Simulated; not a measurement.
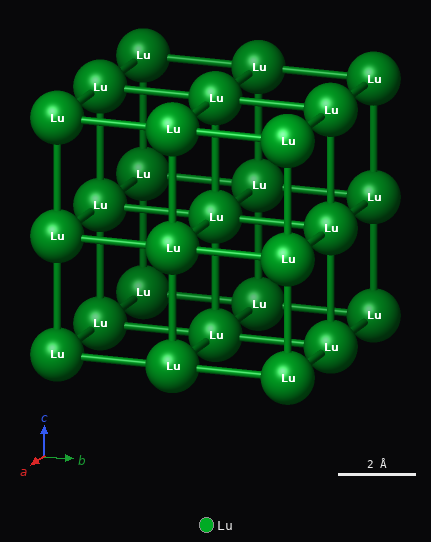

**Figure 1.** The structure as given in the input (ball-and-stick view of the cell of the calculation, repeated 2 × 2 × 2, seen slightly off an axis). Near neighbours in the crystal (not all of them lie inside the picture): Lu has 6 Lu at 3.20 Å.

Single-point calculation, with input and output: Lu

The run: single-point calculation of Lu (1 atom in the cell). Method and program: DFT, PBE, all-electron LAPW, spin-polarised.

## What the program printed
```
LAPW: plane waves up to 6.357 Å⁻¹, error target 1.0e-2 eV per atom; small_component_spin mean_spin; Lu in spheres of 1.602 Å, 35 of its electrons in bands, Dirac shells [] (how accurate: hamiltonian.pseudopotentials.lapw.basis_error, Limitations)
Engine: dft, aarch64-unknown-linux-gnu
Pseudopotentials: kind: all_electron
Pseudopotential: Lu, LAPW, valence charge 35, lapw/all_electron/scalar/gaussian/Lu, Koelling and Harmon's equation, gaussian nucleus
Functional definition: PBE
  parameter kappa = 0.804
  parameter beta = 0.06672455060314922
  exchange = pbe_x(kappa = kappa, mu = beta*pi^2/3)
  correlation = pbe_c(beta = beta)
Crystal: 1 atoms, lattice volume = 32.861 Å³
Basis set: ecut = 153.95204920847772 eV, 147 PW (Γ), exchange–correlation at level 2
Bands: 22, of which v1, the nominal top of the filled ones, is band 18 counted from 1 (17 counted from 0)
Symmetry: 48 space group operations
Space group: Pm-3m (ITA 221), of the structure as read, at distance tolerance 3.2e-5 Å
k-points: 84 of 2197
Non-local potential: Lu, projectors of the file, none
Initial density: superposition of atomic densities (chi_scale 0.1, normalization cell)
Initial wavefunctions: plane waves of lowest kinetic energy (no species holds an atomic orbital)
Functional: x = pbe(κ = 0.804, μ = 0.2195149727645171), c = pbe(β = 0.06672455060314922)
iter 1 solved again at ethr=3.04e-4 eV; its pass at ethr=1.00e-1 eV (dr2=1.07e-1 eV) is discarded
SCF iter   1: F=—  HF=-396240.947081 eV  |F-HF|=—  |Δ(HF+E_count)|=         —  Δρ=3.12e-2 (↑3.11e-2 ↓3.12e-2)  dr2=1.07e-2  dr2_m=2.89e-1  M=1.958 μB ∫|m|=1.958 μB  ethr=3.04e-4  ⟨swp⟩=2.7  Hψ=11618  notcnv=0
Mixer restart at iter 1: flushing history
SCF iter   2: F=—  HF=-396241.971996 eV  |F-HF|=—  |Δ(HF+E_count)|=         —  Δρ=1.59e-2 (↑1.59e-2 ↓1.36e-2)  dr2=5.14e-2  dr2_m=5.94e-2  M=1.070 μB ∫|m|=1.099 μB  β_m=0.30  ethr=3.05e-5  ⟨swp⟩=3.5  Hψ=13173  notcnv=0
preconditioner: auto → none  [metal: Δε(μ)=0.024 eV  Ē_g=13.144 eV  σ=0.030 eV  W_gap=0.19  n_scr=6 (ndim 8)  ℏωp=31.1 eV  f_vac=0.024  D(μ)=1.33/eV (n_scr^D=6)  sad-step TF]
SCF iter   3: F=—  HF=-396242.020843 eV  |F-HF|=—  |Δ(HF+E_count)|=   4.88e-2  Δρ=1.26e-2 (↑1.26e-2 ↓1.09e-2)  dr2=3.67e-2  dr2_m=3.75e-2  M=0.979 μB ∫|m|=1.001 μB  β_m=0.56  ethr=3.05e-5  ⟨swp⟩=3.0  Hψ=11950  notcnv=0
SCF iter   4: F=—  HF=-396242.205101 eV  |F-HF|=—  |Δ(HF+E_count)|=   1.84e-1  Δρ=6.40e-3 (↑6.40e-3 ↓5.90e-3)  dr2=1.12e-2  dr2_m=1.01e-2  M=0.715 μB ∫|m|=0.732 μB  β_m=0.48  ethr=3.05e-5  ⟨swp⟩=3.0  Hψ=12108  notcnv=0
iter 5 solved again at ethr=2.43e-6 eV; its pass at ethr=3.05e-5 eV (dr2=8.52e-4 eV) is discarded
SCF iter   5: F=—  HF=-396242.180214 eV  |F-HF|=—  |Δ(HF+E_count)|=   2.49e-2  Δρ=2.34e-3 (↑2.34e-3 ↓2.27e-3)  dr2=8.52e-4  dr2_m=1.51e-3  M=0.559 μB ∫|m|=0.568 μB  β_m=0.71  ethr=2.43e-6  ⟨swp⟩=2.0  Hψ=19618  notcnv=0
SCF iter   6: F=—  HF=-396242.191225 eV  |F-HF|=—  |Δ(HF+E_count)|=   1.10e-2  Δρ=1.42e-3 (↑1.42e-3 ↓1.33e-3)  dr2=1.61e-5  dr2_m=5.65e-4  M=0.397 μB ∫|m|=0.403 μB  β_m=0.85  ethr=2.43e-6  ⟨swp⟩=3.0  Hψ=12015  notcnv=0
SCF iter   7: F=—  HF=-396242.197712 eV  |F-HF|=—  |Δ(HF+E_count)|=   6.49e-3  Δρ=8.26e-4 (↑7.88e-4 ↓8.26e-4)  dr2=2.24e-5  dr2_m=1.92e-4  M=0.226 μB ∫|m|=0.230 μB  β_m=0.93  ethr=4.59e-8  ⟨swp⟩=4.0  Hψ=14213  notcnv=0
SCF iter   8: F=—  HF=-396242.199975 eV  |F-HF|=—  |Δ(HF+E_count)|=   2.26e-3  Δρ=2.57e-4 (↑1.34e-4 ↓2.57e-4)  dr2=7.28e-6  dr2_m=9.93e-6  M=0.019 μB ∫|m|=0.019 μB  β_m=0.96  ethr=4.59e-8  ⟨swp⟩=4.0  Hψ=14443  notcnv=0
Mixer restart at iter 8: flushing history
SCF iter   9: F=—  HF=-396242.200084 eV  |F-HF|=—  |Δ(HF+E_count)|=         —  Δρ=1.91e-5 (↑1.91e-5 ↓1.91e-5)  dr2=7.27e-7  dr2_m=3.85e-16  M=0.000 μB ∫|m|=0.000 μB  β_m=0.96  ethr=2.08e-8  ⟨swp⟩=4.0  Hψ=12972  notcnv=0
SCF iter  10: F=—  HF=-396242.200087 eV  |F-HF|=—  |Δ(HF+E_count)|=   3.42e-6  Δρ=1.39e-5 (↑1.39e-5 ↓1.39e-5)  dr2=4.96e-7  dr2_m=3.29e-16  M=-0.000 μB ∫|m|=0.000 μB  β_m=0.96  ethr=2.08e-9  ⟨swp⟩=3.0  Hψ=11988  notcnv=0
SCF iter  11: F=—  HF=-396242.200083 eV  |F-HF|=—  |Δ(HF+E_count)|=   4.41e-6  Δρ=1.72e-6 (↑1.72e-6 ↓1.72e-6)  dr2=8.08e-9  dr2_m=1.35e-16  M=-0.000 μB ∫|m|=0.000 μB  β_m=0.70  ethr=1.42e-9  ⟨swp⟩=3.0  Hψ=11613  notcnv=0
iter 12 met the thresholds in force, and the SCF goes on: an eigenvalue changes by 1.14 meV, over its tolerance of 0.50 meV (output.eigenvalues, Limitations)
SCF iter  12: F=-396242.200083 eV  HF=-396242.200083 eV  |F-HF|=2.63e-8  |Δ(HF+E_count)|=   3.96e-7  Δρ=7.66e-7 (↑7.66e-7 ↓7.66e-7)  dr2=5.14e-10  dr2_m=4.28e-17  M=-0.000 μB ∫|m|=0.000 μB  β_m=0.85  ethr=2.31e-11  ⟨swp⟩=3.0  Hψ=11766  notcnv=0
SCF iter  13: F=-396242.200083 eV  HF=-396242.200083 eV  |F-HF|=2.33e-10  |Δ(HF+E_count)|=   1.11e-9  Δρ=5.67e-8 (↑5.67e-8 ↓5.67e-8)  dr2=3.75e-12  dr2_m=1.50e-18  M=-0.000 μB ∫|m|=0.000 μB  ethr=2.71e-12 (applied; sched 1.47e-12)  ⟨swp⟩=2.8  Hψ=11291  notcnv=0
SCF 1 converged in 13 iterations: F = -396242.200083 eV  dr2 = 3.75e-12
```

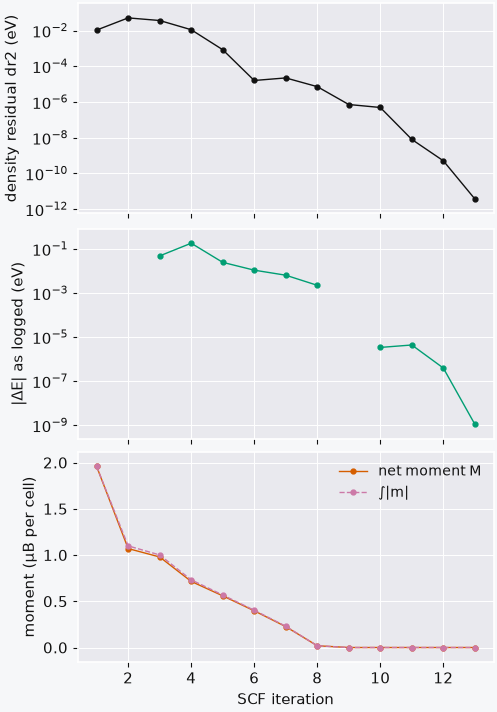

**Figure 2.** Convergence of the self-consistent field: density residual dr2, size of the energy change and magnetic moment against the SCF iteration. The residual comes down, with one marked jump up, by a factor of about 5, at step 2. The net moment goes from 2.0 to 0.0 μB per cell, and ∫|m| falls to zero.

```
SCF converged after 13 iterations
an eigenvalue changed by more than its tolerance at an iteration that met the thresholds in force, so the SCF went on 1 time: the last check found none over its tolerance
Magnetization: -0.0000 μB (17.5000 up, 17.5000 down)
Absolute magnetization: 0.0000 μB (∫|ρ↑−ρ↓|)
Spin contamination: 0.0000 ħ² per cell (⟨S²⟩ above its minimum at these occupations)
Per-site moments (μB) at R_I (Å): [(-1.1135462330003065e-8, 1.6015115405356095)]
Free energy (F): -396242.200083 eV
Harris-Foulkes:  -396242.200083 eV  (|F-HF|=2.33e-10)
Internal energy: -396242.193461 eV  (E = F + TS)
E sigma→0 (E₀):  -396242.196772 eV
Entropy (-TS):   -0.006622 eV (-6.622 meV/atom)
Fermi energy:    13.066310 eV
--- Per-component energies (eV) ---
  E_band       = -1774.743987
  E_kinetic    = 439508.300122
  E_xc         = -8208.243820
  E_electrostatic = -827542.249763  (all electrons and nuclei)
  E_smearing   = -0.006622  (= −TS)
  E_closure    = 0.000000  (closes the sum)
  E_atoms      = -396238.555643  (free atoms, spherical and without spin; not in F)
  Σ components = -396242.200083   (vs F -396242.200083, Δ=0.00e0)
  Basis errors (estimates in eV, not in F): energy 3.0e-3 per atom: plane waves 3.0e-3 (1.7e-3 summed), levels above the bands 7.0e-100, relativity 2.7e-7, radial functions 4.6e-5, core shells 1.8e-7; eigenvalues (radial functions only) 8.6e-6; not estimated: angular momenta, meshes, grids; target (lapw.basis_error) 1.0e-2; muffin-tin radii Lu 1.602 Å
--- Forces (eV/Å), atoms counted from 1 ---
  atom   1  Lu    -0.00000000    -0.00000000     0.00000000
  max |Σ_I F_I| component: 2.05e-31 eV/Å
--- Stress (GPa, compression-positive) ---
        0.019441      -0.000000      -0.000000
       -0.000000       0.019441       0.000000
       -0.000000       0.000000       0.019441
  P = ⅓ Tr σ = 0.0194 GPa (0.194 kbar)
--- Band table (eV; the first three rows and the last of 168) ---
  k-point 0 ↑: bands = ["-174.3417", "-174.3417", "-174.3375", "-174.3375", "-174.3375", "-43.6213", "-14.0539", "-14.0539", "-14.0539", "7.4132", "7.6324", "7.6324", "7.6324", "7.6609", "7.6609", "7.6609", "7.6909", "12.6653", "12.6653", "19.0632", "19.0632", "19.0632"]
  k-point 1 ↑: bands = ["-174.3417", "-174.3417", "-174.3375", "-174.3375", "-174.3375", "-43.6198", "-14.0857", "-14.0513", "-14.0513", "7.5325", "7.6304", "7.6341", "7.6341", "7.6569", "7.6624", "7.6624", "7.6901", "12.7040", "12.7557", "18.7964", "18.7964", "19.0795"]
  k-point 2 ↑: bands = ["-174.3417", "-174.3417", "-174.3375", "-174.3375", "-174.3375", "-43.6156", "-14.1728", "-14.0440", "-14.0440", "7.6248", "7.6370", "7.6380", "7.6380", "7.6675", "7.6675", "7.6880", "7.8850", "12.8141", "12.9903", "18.1915", "18.1915", "19.1252"]
  k-point 83 ↓: bands = ["-174.3417", "-174.3417", "-174.3375", "-174.3375", "-174.3375", "-43.5441", "-14.4483", "-14.4473", "-14.4473", "7.6235", "7.6249", "7.6251", "7.6251", "7.6876", "7.6876", "7.6888", "12.6329", "12.7375", "12.7375", "19.3802", "19.7474", "19.7474"]
```

This output came from the following input.

## Input file
```yaml
crystal:
  lattice:
    - [3.2030231288, 0.0, 0.0]
    - [0.0, 3.2030231288, 0.0]
    - [0.0, 0.0, 3.2030231288]
  atoms:
    - { symbol: Lu, position: [0.0, 0.0, 0.0] }
kpoints:
  mp_grid: { grid: [13, 13, 13] }
scf:
  occupations: { method: fermi_dirac, width: 0.03 }
hamiltonian:
  xc: pbe
  pseudopotentials: { kind: all_electron, lapw: { basis_error: 0.01 } }
output:
  forces: true
  stress: true
  eigenvalues: true
magnetization:
  spin_polarized: true
```

Launched with:
```bash
dft run input.yaml --threads 1 --pin off --max-ram 2048MiB --backend cpu --events-out ev --progress --plain --runs-dir out
```

## Results in brief

- outcome: converged
- space group (tolerance 0.01 Å): Pm-3m (221)
- electrons in bands (core shells apart): 35
- free energy: −396242.2001 eV
- Fermi energy: 13.066 eV
- net moment of the cell: 0.00 μB
- integrated absolute moment: 0.00 μB
- pressure: 0.02 GPa
- largest force (length of the vector): under 0.001 eV/Å
- hardware: 1 thread of Arm Neoverse V1, 24 GiB of memory available, shared host
- wall time: 25 s
- peak memory: 0.32 GiB

Settings chosen away from the usual ones: magnetization = {"spin_polarized": true}. Warnings of the run: spin is on but no starting moments are given; the state was not tested for a lower one.
